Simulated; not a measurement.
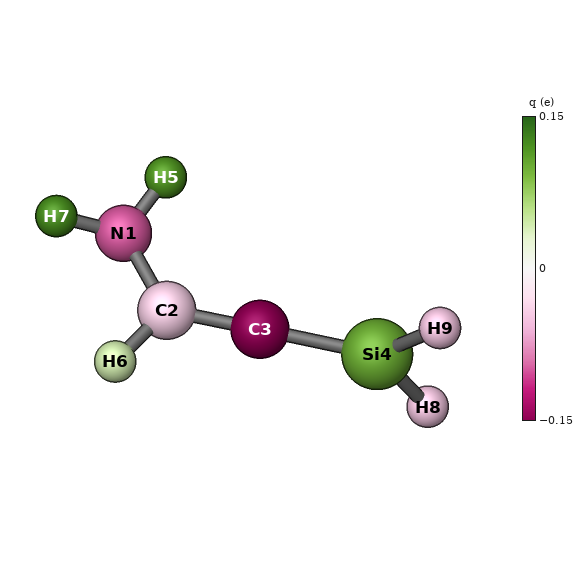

Atoms are coloured by their Mulliken charges. The geometry was computed by an optimisation with PBE-D4/def2-SVP. No frequency run is at hand to confirm it as a minimum. Method: RKS PBE-D4/def2-SVP.

> Which atom carries the highest charge (most positive or least negative)?

H5, H7 (0.12 e).

> And the lowest?

C3 (−0.15 e).

Give the Mulliken charges atom by atom.

| atom | value (e) |
| --- | --- |
| N1 | −0.10 |
| C2 | −0.04 |
| C3 | −0.15 |
| Si4 | 0.10 |
| H5 | 0.12 |
| H6 | 0.04 |
| H7 | 0.12 |
| H8 | −0.05 |
| H9 | −0.05 |

Mulliken values depend strongly on the basis set and can even reverse the polarity of a bond.

Cost: the run behind this (9 atoms in its input) needed 30 s of wall time on 2 threads of Arm Neoverse V2. The host was shared, and the program was a development build.
